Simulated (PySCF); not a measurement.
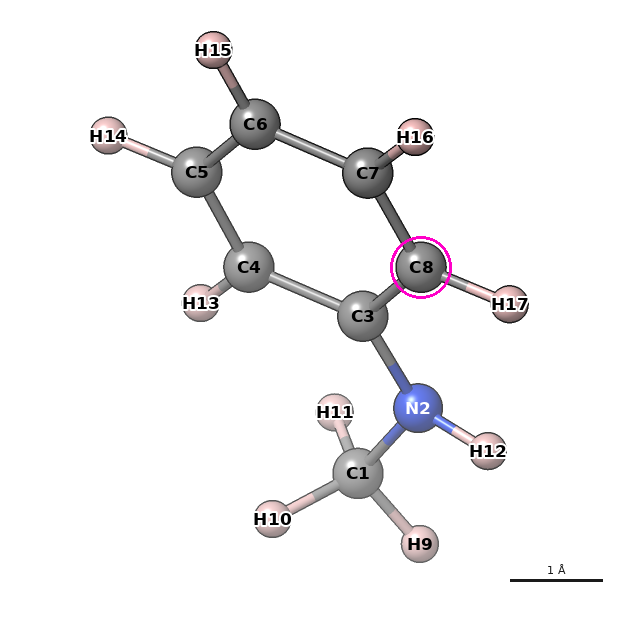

Orthographic view. Distant atoms are faded towards the background colour. Computed geometry: PBE0-D3(BJ)/def2-SVP optimisation. No frequency run is at hand to confirm it as a minimum.

Q: Name the neighbours of the circled atom.

A: The circled atom is C8; it is bonded to C3, C7, H17.

Q: Which atom is nearest the viewer?

A: H16, 2.7 Å in front of the mean position.

Q: What is the shortest path along bonds from the circled atom to H13?

A: C8–C3–C4–H13, 3 bonds; through space the two are 3.41 Å apart.

Q: Which two atoms are farthest apart in space?

A: H9 and H15, 7.21 Å.

Time and hardware: the PBE0-D3(BJ)/def2-SVP geometry optimisation behind this (17 atoms in its input) needed 67 s on one thread (processor not recorded).
